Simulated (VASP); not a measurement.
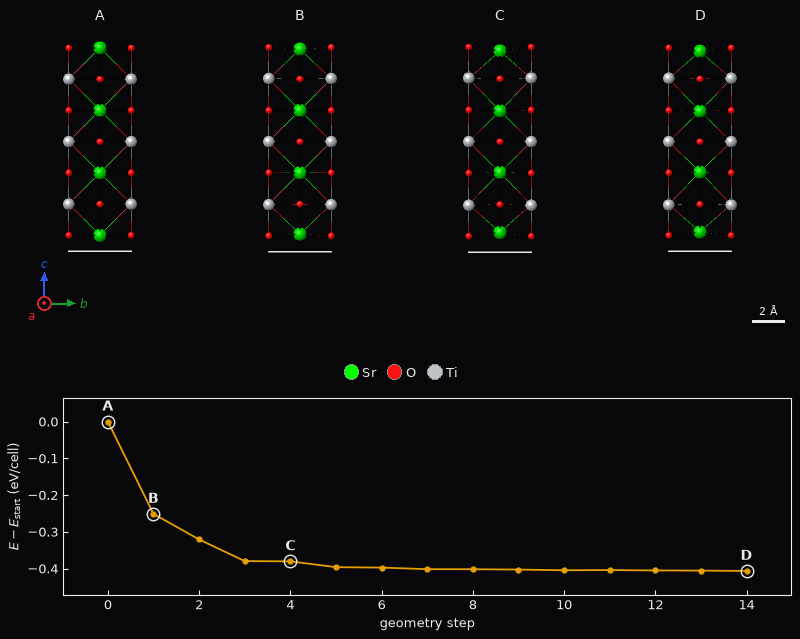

Frames of a relaxation of a slab of composition Sr₄Ti₃O₁₀, marked on the history of the run. Style: ball-and-stick. Shown: the 2 × 1 repeat of the cell, outlined in the plane, without the vacuum (origin shifted), along the a axis.

The run lets the atoms move in a fixed cell.

All numbers below come from Kohn-Sham DFT of a periodic cell, PBEsol, VASP PAW PBE potentials, recommended (VASP 6.6.1).

Input
```
SYSTEM = Sr4Ti3O10
PREC     = Accurate       ! precision mode
ENCUT    = 450            ! plane-wave cutoff, eV
EDIFF    = 1E-7           ! SCF threshold, eV
ISMEAR   = -1             ! smearing method
SIGMA    = 0.05           ! smearing width, eV
LREAL    = .False.        ! projectors in reciprocal space
LASPH    = .True.         ! aspherical terms in the spheres
NELM     = 80             ! most SCF steps
ALGO     = Normal         ! electronic algorithm
ISIF     = 2              ! what is computed and relaxed
LWAVE    = .False.        ! write WAVECAR
LCHARG   = .False.        ! write CHGCAR
GGA      = PS             ! functional
IBRION   = 2              ! ionic algorithm
NSW      = 40             ! ionic steps
EDIFFG   = -0.02          ! ionic threshold
```

Launched with:
```bash
cat potpaw_PBE.64/Sr_sv/POTCAR potpaw_PBE.64/O/POTCAR potpaw_PBE.64/Ti_sv/POTCAR > POTCAR
mpirun -np 1 vasp_std > vasp.out
```

**Describe the path.**

The run was cut off at its time limit before the relaxation converged, so the last structure is only a point on the way. The largest moves, 0.21 Å, are those of Sr atoms. By element the largest moves are Sr 0.21 Å, Ti 0.06 Å, O 0.01 Å. The cell stays as it was. Some distances before and after: O–Sr 2.761 → 2.608 Å, Sr–Ti 3.382 → 3.236 Å, Sr–Ti 3.382 → 3.443 Å, O–Ti 1.952 → 2.011 Å. Bond angles that change, for instance: Sr–O–Sr 180.0° → 171.1°, Sr–O–Sr 90.0° → 97.0°, Sr–O–Ti 90.0° → 85.5°. After 14 geometry steps the energy has fallen by 0.406 eV per cell of the calculation. Largest force component: 1.5 eV/Å at the start, 0.079 eV/Å at the end. From step 0 to 1: Sr atoms move most (0.07 Å), energy −0.251 eV per cell of the calculation. From step 1 to 4: Sr atoms move most (0.11 Å), energy −0.129 eV per cell of the calculation. From step 4 to 14: O atoms move most (0.05 Å), energy −26.1 meV per cell of the calculation.

```tsv
step	E − E(0), meV/atom	largest force component, eV/Å
0	0.00	1.5425
1	-14.77	0.9126
2	-18.86	0.6948
3	-22.32	0.4449
4	-22.37	0.4531
5	-23.30	0.3786
6	-23.36	0.2537
7	-23.62	0.0803
8	-23.63	0.0573
9	-23.68	0.0521
10	-23.79	0.0641
11	-23.76	0.1649
12	-23.82	0.1000
13	-23.85	0.0948
14	-23.90	0.0786
```

The PBEsol relaxation behind this (17 atoms in its input) was stopped at its time limit after 59 min of wall time on one MPI rank of Intel Xeon 6975P-C (Granite Rapids). The host was shared with other jobs.
